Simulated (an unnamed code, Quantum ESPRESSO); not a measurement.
# AlN(001): the gap on the mesh at a withheld member of a series

**Set-up.** Quantum ESPRESSO 7.5, PBE, GBRV ultrasoft. Free-standing symmetric slabs with 16 Å of vacuum in the starting cell; all atoms relax without a field to tight forces. A sawtooth field of 0.1 V/Å with dipole correction is then applied with the ions held (f1) and with the ions free (r1). Fixed occupations. The slabs take the lattice constants of the bulk relaxed by the same program. The series steps the number of layers.

```
number of layers  gap on the mesh (eV)
        3 layers                3.1550
        4 layers                3.2752
        5 layers                3.3155
        7 layers                3.3323
        8 layers                3.3292
        9 layers                3.3244
```

One more run was made and is withheld. What is the gap on the mesh at 6 layers?

By hand: The rows at 5 layers and 7 layers give a slope of (3.3323 − (3.3155))/(7 − (5)) = 0.0084, so a straight line gives 3.3239 eV. A parabola through these and the row at 4 layers gives 3.3345 eV.

**Check.** 3.3302 eV. The line misses by −0.0063 and the parabola by +0.0043 eV.

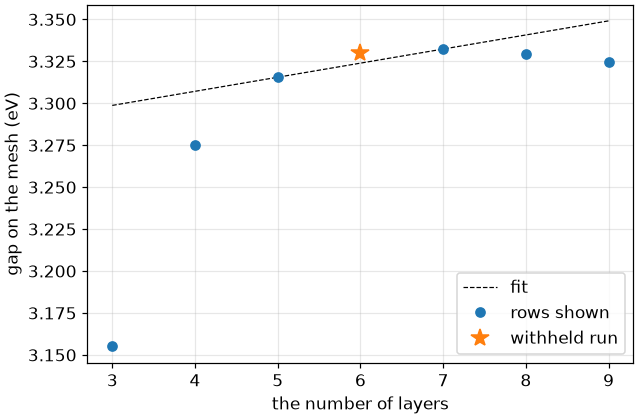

The rows shown, the fit and the withheld run.

Caveats: Surface layers answer otherwise than the interior, so permittivities come from the slope against thickness; semilocal gaps overscreen; 1×1 cells forbid distortions that need a larger cell.

Measured cost of this study's runs, whether or not they are used above (PBE, AlN, 6 to 18 atoms), all on 8 MPI ranks of Arm Neoverse V2, shared host:

| program | run | k-mesh | cutoff | runs | wall time |
| --- | --- | --- | --- | --- | --- |
| Quantum ESPRESSO's pw.x | relaxation of atoms | 6×6×1 | 40 Ry | 14 | 12 s to 2.1 min each |
| Quantum ESPRESSO's pw.x | SCF | 6×6×1 | 40 Ry | 14 | 4.3 to 23 s each |
| Quantum ESPRESSO's pp.x | post-processing | – | – | 21 | 0.7 to 0.75 s each |

Each time is that of one step. Some steps read the files of earlier runs, which need not all be listed here.

[Logs are printed without paths, hosts, clocks, repeated set-up lines and the standing remarks that a program may print on its own settings, such as how far it seeks lower states.]
